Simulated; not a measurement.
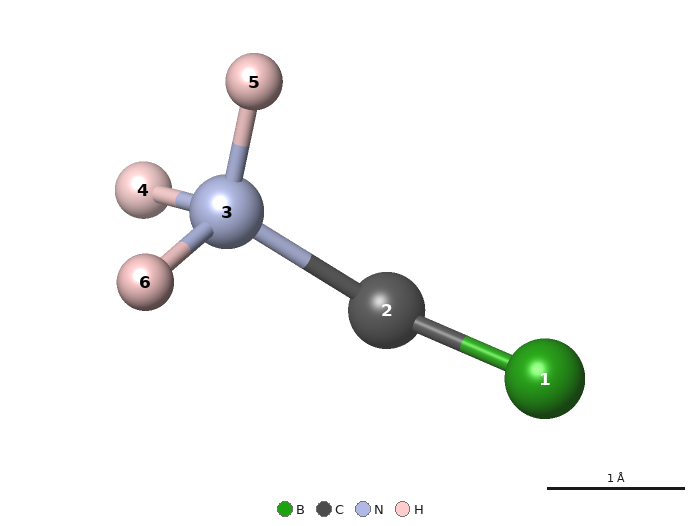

Numbered structure. Charge +1, singlet. The computed structure is the end point of a PBE-D4/def2-SVP optimisation. No frequency run is at hand to confirm it as a minimum.

List the bonds and their lengths.

```json
{"bond": "B1–C2", "length (Å)": "1.400"}
{"bond": "C2–N3", "length (Å)": "1.438"}
{"bond": "N3–H4", "length (Å)": "1.046"}
{"bond": "N3–H5", "length (Å)": "1.045"}
{"bond": "N3–H6", "length (Å)": "1.045"}
```

Timing: the calculation behind this (6 atoms in its input) needed 6 s of wall time on 2 threads of AMD EPYC 7B13. The host was shared, so the time is rough. The program was a development build.
